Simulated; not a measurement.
# ClGeH$_{3}$···NH$_{3}$···NH$_{3}$: what the fields show

```json
{"atom": "Ge", "x (Å)": "-0.8211", "y (Å)": "-0.0525", "z (Å)": "-2.3340"}
{"atom": "Cl", "x (Å)": "1.1673", "y (Å)": "-0.7216", "z (Å)": "-1.7106"}
{"atom": "H", "x (Å)": "-0.6722", "y (Å)": "0.2477", "z (Å)": "-3.8282"}
{"atom": "H", "x (Å)": "-1.7962", "y (Å)": "-1.1983", "z (Å)": "-2.1133"}
{"atom": "H", "x (Å)": "-1.1616", "y (Å)": "1.2151", "z (Å)": "-1.5652"}
{"atom": "H", "x (Å)": "-0.2779", "y (Å)": "-0.2642", "z (Å)": "1.2644"}
{"atom": "N", "x (Å)": "-1.1100", "y (Å)": "-0.7330", "z (Å)": "0.9514"}
{"atom": "H", "x (Å)": "2.0228", "y (Å)": "0.7064", "z (Å)": "0.7896"}
{"atom": "N", "x (Å)": "2.0819", "y (Å)": "1.0775", "z (Å)": "1.7218"}
{"atom": "H", "x (Å)": "-1.8280", "y (Å)": "-0.5711", "z (Å)": "1.6372"}
{"atom": "H", "x (Å)": "-0.9071", "y (Å)": "-1.7186", "z (Å)": "0.9542"}
{"atom": "H", "x (Å)": "1.3048", "y (Å)": "1.6981", "z (Å)": "1.8630"}
{"atom": "H", "x (Å)": "1.9974", "y (Å)": "0.3147", "z (Å)": "2.3696"}
```

These are results of UHF/def2-SVP, not measurements.

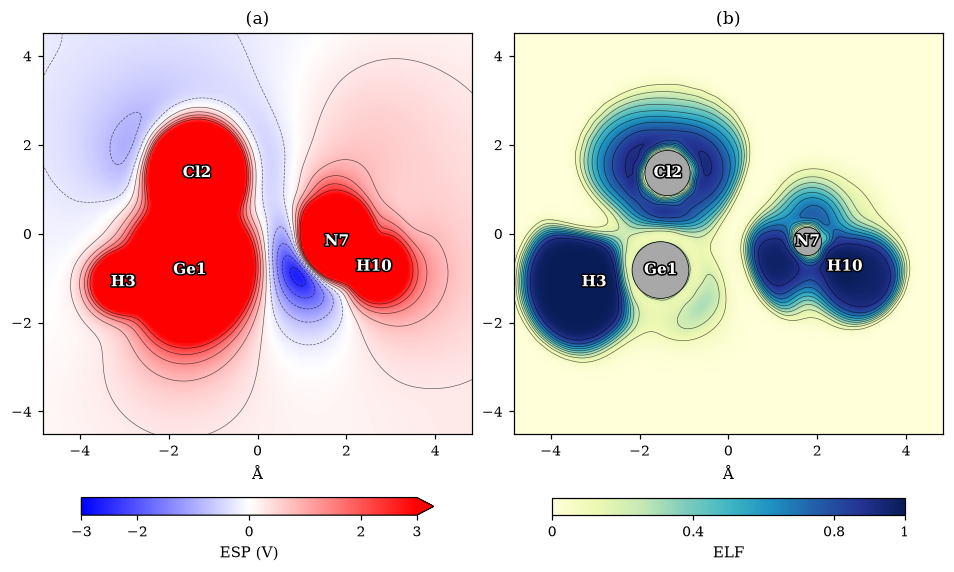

Figure 1. (a) electrostatic potential; (b) ELF on the plane of atoms Cl2, Ge1 and H3. Grey discs cover the atomic cores in the ELF map.

### What does the map show?

The plane passes through Ge, Cl, H and N nuclei.
Ge1···N7 (3.37 Å): the ELF dips to about 0 between them.
Ge–Cl (2.19 Å): the ELF peaks at about 0.85 in the valence shell of Cl, 0.8 Å from its nucleus, and is about 0.70 at the midpoint.
N–H (1.01 Å): the ELF climbs to about 1 towards the hydrogen, as it does in any bond to H; a covalent bond by its length.
Ge–H (1.53 Å): the ELF climbs to about 1 towards the hydrogen.
The ELF also peaks beside Cl2, away from the bonds: lone-pair regions.
Outside the dense part of the complex the potential is most negative (−2.5 V) near N7.

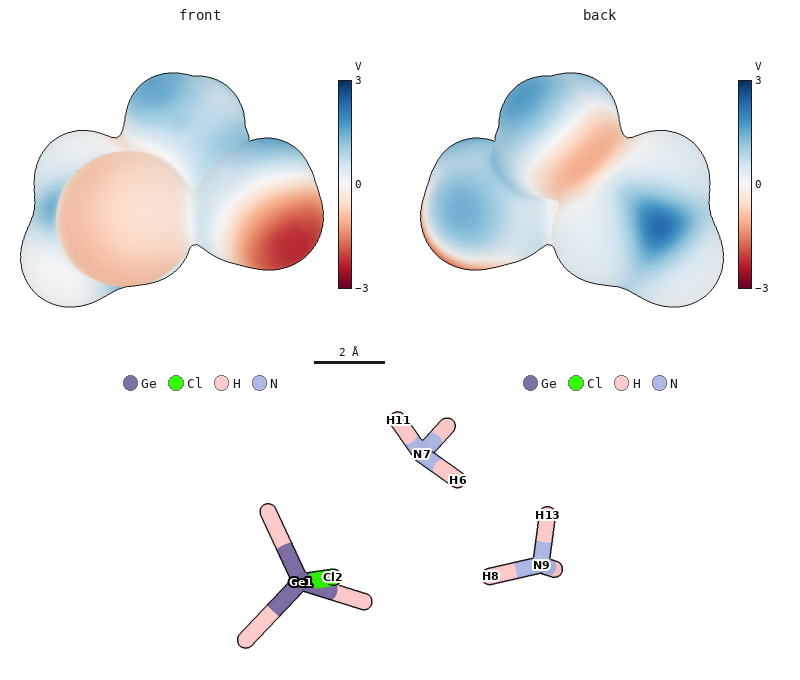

Figure 2. The molecular electrostatic potential painted on the density surface at 0.002 e/bohr³, seen from the front and from behind; red is negative and blue positive. The bare structure is drawn below in the same view.

### Describe the electrostatic potential map.

The most negative region (about −2.2 V, or −51 kcal/mol for a unit charge) lies over N9, the most positive (about +2.1 V, or +48 kcal/mol for a unit charge) over Ge1. N9 is a likely acceptor of a hydrogen bond.

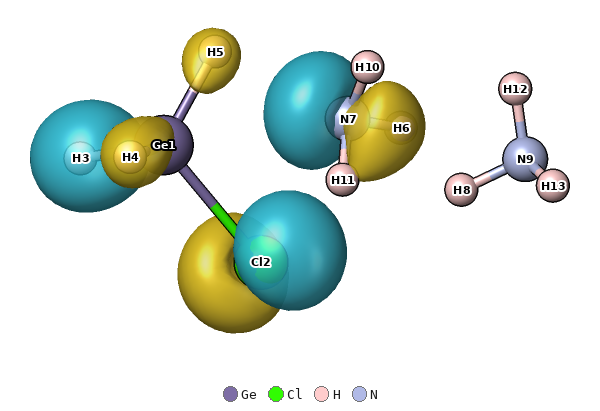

Figure 3. The HOMO−1 at ±0.15 Å⁻³ᐟ² (yellow and cyan are the two phases), seen from one side.

### What is the character of this orbital?

It lies mainly on Cl2 (about 35 %), N7 (about 25 %), Ge1 (about 15 %) and H3 (about 15 %). Its energy is −11.71 eV.

Time and hardware: the run behind this (13 atoms in its input) took 33 s on 4 threads of Arm Neoverse N1, with a peak memory of 0.43 GiB. The command was `dft run input.yaml --threads 4 --pin off --max-ram 5120MiB --backend cpu --events-out ev --progress --plain --runs-dir out`. The host was shared, so the time is rough. The program was a development build.
